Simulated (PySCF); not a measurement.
C₃H₉MoN (MoNMe3)

The calculation's input:

```
{"job": {"kind": "uv", "xc": "PBE0", "basis": "def2-SVPD", "ip": true, "nstates": 10}, "charge": 0, "multiplicity": 1}
Mo     0.009908     0.003918     0.316918
N      0.034015     0.007901     1.939543
C      2.052663    -0.011981    -0.163536
H      2.582828     0.819519     0.329414
H      2.190571     0.050812    -1.257335
H      2.492398    -0.953558     0.209453
C     -1.026785     1.774861    -0.120189
H     -2.040289     1.728042     0.313531
H     -1.098481     1.918554    -1.212824
H     -0.512789     2.637903     0.335054
C     -1.029121    -1.767317    -0.111600
H     -2.046199    -1.699119     0.311691
H     -0.534439    -2.633917     0.356655
H     -1.093712    -1.919428    -1.203556
```

Command:

```sh
OMP_NUM_THREADS=1 python probes_run.py task.json out
```

Geometry: PBE0-D3(BJ)/def2-SVP; core potentials replace the inner electrons of Mo.

Computed with PBE0/def2-SVPD, SCF density, gas phase, scalar-relativistic core potentials on the heavy atoms (PySCF).

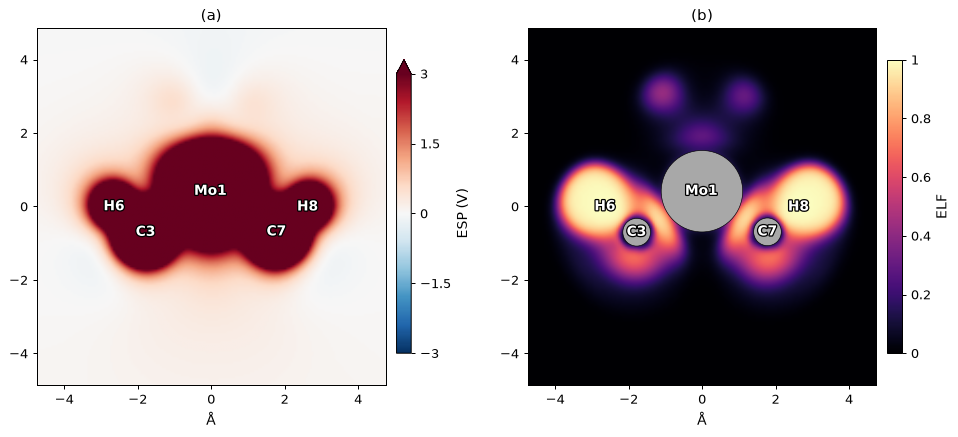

Figure 1. (a) electrostatic potential; (b) ELF on the plane of atoms C3, Mo1 and C7. Grey discs cover the atomic cores in the ELF map.

**Describe what can be read from this map.**

The plane passes through Mo, C and H nuclei. C–Mo (2.10 Å): the ELF peaks at about 0.90 in the valence shell of C, 0.7 Å from its nucleus, and is about 0.55 at the midpoint. C–H (1.10 Å): the ELF climbs to about 1 towards the hydrogen, as it does in any bond to H (a covalent bond by its length). The potential has no marked negative region in this plane.

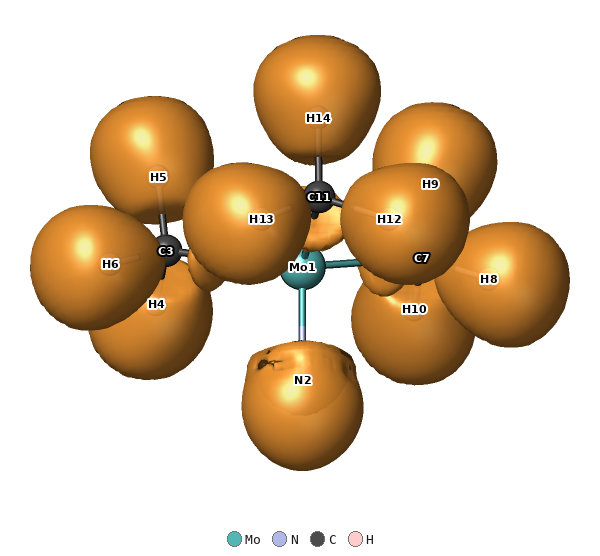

Figure 2. Isosurface of the ELF at 0.8 (orange), seen from one side. Core shells and regions of very low density are left out.

**Describe the localisation domains.**

The surface consists of nine regions around hydrogen nuclei, three lobes of the valence shell of C pointing towards Mo (polar bonds) and one lobe on N, pointing away from the bonds (lone pairs).


Mo–N (1.62 Å): the ELF peaks at about 0.75 in the valence shell of N, 0.6 Å from its nucleus, and drops to about 0.50 between the two atoms.

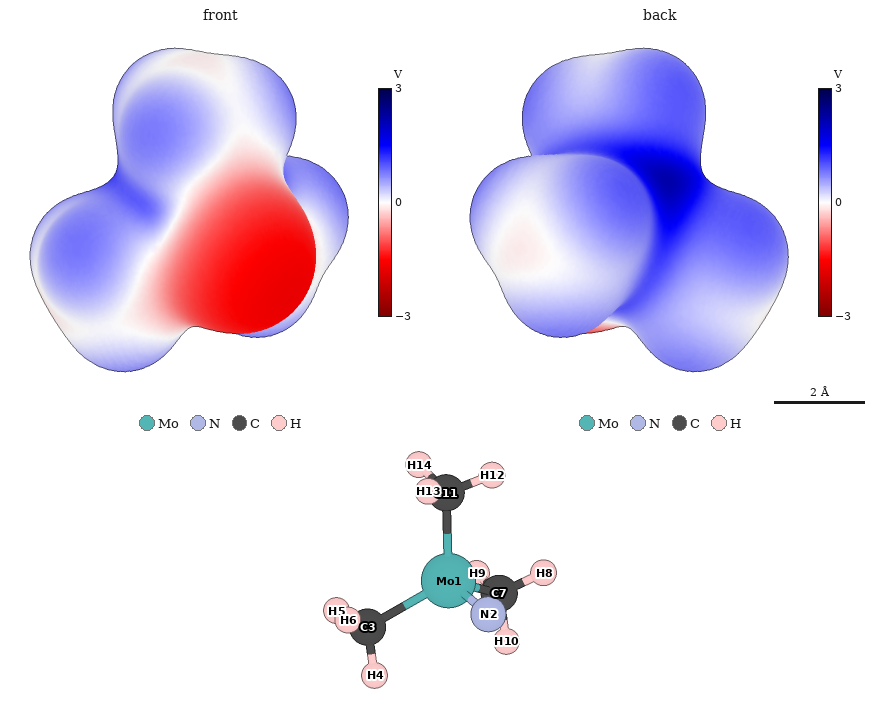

Figure 3. The molecular electrostatic potential painted on the density surface at 0.002 e/bohr³, seen from the front and from behind; the colour scale runs from red (negative) to blue (positive). The bare structure is drawn below in the same view.

**Describe the electrostatic potential map.**

The most negative region (about −1.7 V, or −39 kcal/mol for a unit charge) lies over N2, the most positive (about +2.0 V, or +46 kcal/mol for a unit charge) over Mo1. N2 is a likely acceptor of a hydrogen bond.

The TDDFT PBE0/def2-SVPD run behind this (14 atoms in its input) took 2.7 min of wall time on one thread of Arm Neoverse V1, with a peak memory of 0.94 GiB. The host was shared with other jobs.
